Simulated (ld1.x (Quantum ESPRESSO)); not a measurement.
Pseudopotential generation, with input and output: Ra

- system: radium (Ra, Z = 88), core [Xe] 4f14 5d10 6s2, reference valence 6p6 6d0 7s2 7p0, valence charge 8.
- method: PAW potential, PBEsol, scalar-relativistic, made with ld1.x (Quantum ESPRESSO) 7.5

### Input file
```
 &input
   title='Ra', zed=88., rel=1, dft='PBESOL', iswitch=3,
   config='[Rn] 6d0 7s2 7p0',
   nld=3, rlderiv=3.95, eminld=-3.0, emaxld=5.0, deld=0.02
 /
 &inputp
   pseudotype=3, lpaw=.true., tm=.true., lloc=-1, rcloc=2.15,
   nlcc=.true., new_core_ps=.true., rcore=1.90,
   which_augfun='BESSEL', rmatch_augfun=1.75,
   file_pseudopw='Ra.UPF', file_wfcaegen='ae.wfc', file_wfcncgen='nc.wfc', file_beta='beta', file_chi='chi', file_wfcusgen='us.wfc'
 /
6
7S  1  0   2.00   0.00  2.85  3.65  0.0
7S  1  0   0.00   0.50  2.85  3.65  0.0
6P  2  1   6.00   0.00  2.65  3.35  0.0
7P  3  1   0.00   0.00  2.65  3.35  0.0
6D  3  2   0.00   0.00  2.00  2.55  0.0
6D  3  2   0.00  -0.10  2.00  2.55  0.0
 &test
   configts(1)='6p6 6d0 7s2 7p0'
 /
```

Hardware: 1 CPU thread, shared host.

Launched with:
```bash
ld1.x < Ra.in > Ra.out
```

### Log
```
     Program LD1 v.7.5
     --------------------------- All-electron run ----------------------------

     Ra
     scalar relativistic calculation

     atomic number is 88.00
     dft =PBESOL   lsd =0 sic =0 latt =0  beta=0.20 tr2=1.0E-14
     Exchange-correlation= PBESOL
                           (   1   4  10   8   0   0   0)
     mesh =1287 r(mesh) =  99.25211 a.u. xmin = -7.00 dx = 0.01250
     1 Ry =  13.60569312 eV, c = 137.03599908

     n l     nl                  e(Ry)          e(Ha)          e(eV)
     1 0     1S 1( 2.00)     -7659.2746     -3829.6373   -104209.7403
     2 0     2S 1( 2.00)     -1407.6136      -703.8068    -19151.5584
     2 1     2P 1( 6.00)     -1185.5878      -592.7939    -16130.7441
     3 0     3S 1( 2.00)      -349.1505      -174.5752     -4750.4345
     3 1     3P 1( 6.00)      -286.8122      -143.4061     -3902.2786
     4 0     4S 1( 2.00)       -85.6318       -42.8159     -1165.0796
     4 1     4P 1( 6.00)       -65.2441       -32.6221      -887.6912
     3 2     3D 1(10.00)      -229.1343      -114.5671     -3117.5306
     5 0     5S 1( 2.00)       -17.8189        -8.9094      -242.4384
     5 1     5P 1( 6.00)       -11.7275        -5.8638      -159.5611
     4 2     4D 1(10.00)       -43.5186       -21.7593      -592.1010
     6 0     6S 1( 2.00)        -2.5746        -1.2873       -35.0286
     5 2     5D 1(10.00)        -5.0848        -2.5424       -69.1820
     4 3     4F 1(14.00)       -20.0312       -10.0156      -272.5387
     6 1     6P 1( 6.00)        -1.2203        -0.6102       -16.6037
     6 2     6D 1( 0.00)        -0.0975        -0.0488        -1.3268
     7 0     7S 1( 2.00)        -0.2430        -0.1215        -3.3069
     7 1     7P 1( 0.00)        -0.0727        -0.0364        -0.9892

     final scf error:  7.4E-15 reached in  33 iterations

     Etot =  -49936.012039 Ry,  -24968.006020 Ha, -679414.055595 eV

     Ekin =   57774.085572 Ry,   28887.042786 Ha,  786056.478759 eV
     Encl = -125653.268244 Ry,  -62826.634122 Ha,-1709599.807635 eV
     Eh   =   18803.162542 Ry,    9401.581271 Ha,  255830.059285 eV
     Exc  =    -859.991909 Ry,    -429.995955 Ha,  -11700.786005 eV

     normalization and overlap integrals

     s(1S/1S) =  1.000000  <r> =   0.0146  <r2> =    0.0003  r(max) =   0.0087
     s(2S/2S) =  1.000000  <r> =   0.0612  <r2> =    0.0044  r(max) =   0.0516
     s(2P/2P) =  1.000000  <r> =   0.0564  <r2> =    0.0039  r(max) =   0.0438
     s(3S/3S) =  1.000000  <r> =   0.1578  <r2> =    0.0285  r(max) =   0.1455
     s(3P/3P) =  1.000000  <r> =   0.1611  <r2> =    0.0301  r(max) =   0.1474
     s(4S/4S) =  1.000000  <r> =   0.3439  <r2> =    0.1334  r(max) =   0.3239
     s(4P/4P) =  1.000000  <r> =   0.3688  <r2> =    0.1544  r(max) =   0.3448
     s(3D/3D) =  1.000000  <r> =   0.1463  <r2> =    0.0250  r(max) =   0.1207
     s(5S/5S) =  1.000000  <r> =   0.7313  <r2> =    0.5978  r(max) =   0.6857
     s(5P/5P) =  1.000000  <r> =   0.8256  <r2> =    0.7654  r(max) =   0.7673
     s(4D/4D) =  1.000000  <r> =   0.3843  <r2> =    0.1701  r(max) =   0.3491
     s(6S/6S) =  1.000000  <r> =   1.6727  <r2> =    3.1305  r(max) =   1.5071
     s(5D/5D) =  1.000000  <r> =   0.9960  <r2> =    1.1303  r(max) =   0.8804
     s(4F/4F) =  1.000000  <r> =   0.3877  <r2> =    0.1772  r(max) =   0.3081
     s(6P/6P) =  1.000000  <r> =   2.0955  <r2> =    4.9614  r(max) =   1.8407
     s(6D/6D) =  1.000000  <r> =   4.2619  <r2> =   22.0464  r(max) =   3.0349
     s(7S/7S) =  1.000000  <r> =   4.7102  <r2> =   25.0424  r(max) =   4.0966
     s(7P/7P) =  1.000000  <r> =   6.8354  <r2> =   53.4069  r(max) =   5.6699

     ------------------------ End of All-electron run ------------------------

     --------------------- Generating PAW atomic setup --------------------

      Generating local potential from pseudized AE potential:
      Matching radius rcloc =   2.1500

      Local pseudo, rcloc= 2.166 Estimated cut-off energy=     5.33 Ry

      Computing core charge for nlcc:

       r > 1.91 : true rho core
      Core charge pseudized with two Bessel functions
      Integrated core pseudo-charge :   9.71
      Wfc-us  7S rcutus= 3.661  Estimated cut-off energy=     9.05 Ry
      Wfc-us  7S rcutus= 3.661  Estimated cut-off energy=     4.22 Ry
      Wfc-us  6P rcutus= 3.312  Estimated cut-off energy=     7.82 Ry
      Wfc-us  7P rcutus= 3.312  Estimated cut-off energy=    14.43 Ry
      Wfc-us  6D rcutus= 2.580  Estimated cut-off energy=    16.35 Ry
      Wfc-us  6D rcutus= 2.580  Estimated cut-off energy=    16.35 Ry

     Required augmentation: BESSEL   radius:    1.750000
     Suggested rho cutoff for augmentation:  32.38 Ry

 %%%%%%%%%%%%%%%%%%%%%%%%%%%%%%%%%%%%%%%%%%%%%%%%%%%%%%%%%%%%%%%%%%%%%%%%%%%%%%
     Error in routine new_paw_hamiltonian (1):
     negative rho
 %%%%%%%%%%%%%%%%%%%%%%%%%%%%%%%%%%%%%%%%%%%%%%%%%%%%%%%%%%%%%%%%%%%%%%%%%%%%%%

     stopping ...
```

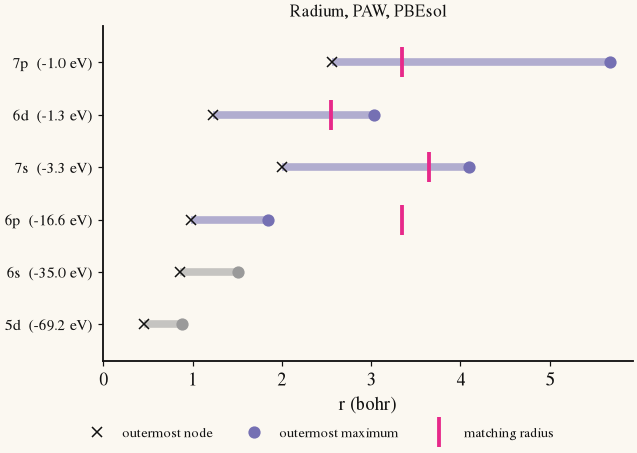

Outer shells of the all-electron reference atom: each bar runs from the outermost node (or the nucleus) to the outermost maximum of u(r); the tick is the radius chosen for the pseudo-wave. Shells without a tick have no pseudo-wave of their own. Levels, nodes and maxima are from ld1.x, scalar-relativistic.

- Radii against the shells: 6p: 3.35 bohr, outside the maximum; 7s: 3.65 bohr, between node and maximum; 6d: 2.55 bohr, between node and maximum; 7p: 3.35 bohr, between node and maximum.

### What the run reported

```
quantity                value
 outcome  ended with an error
```

### What went wrong

The generator stopped with the message “new_paw_hamiltonian: negative rho”. In words: the spherical valence density built from the smooth waves and the augmentation charge turned negative at some radius.

The calculation behind this lasted 0.19 s of wall time on one thread (processor not recorded).
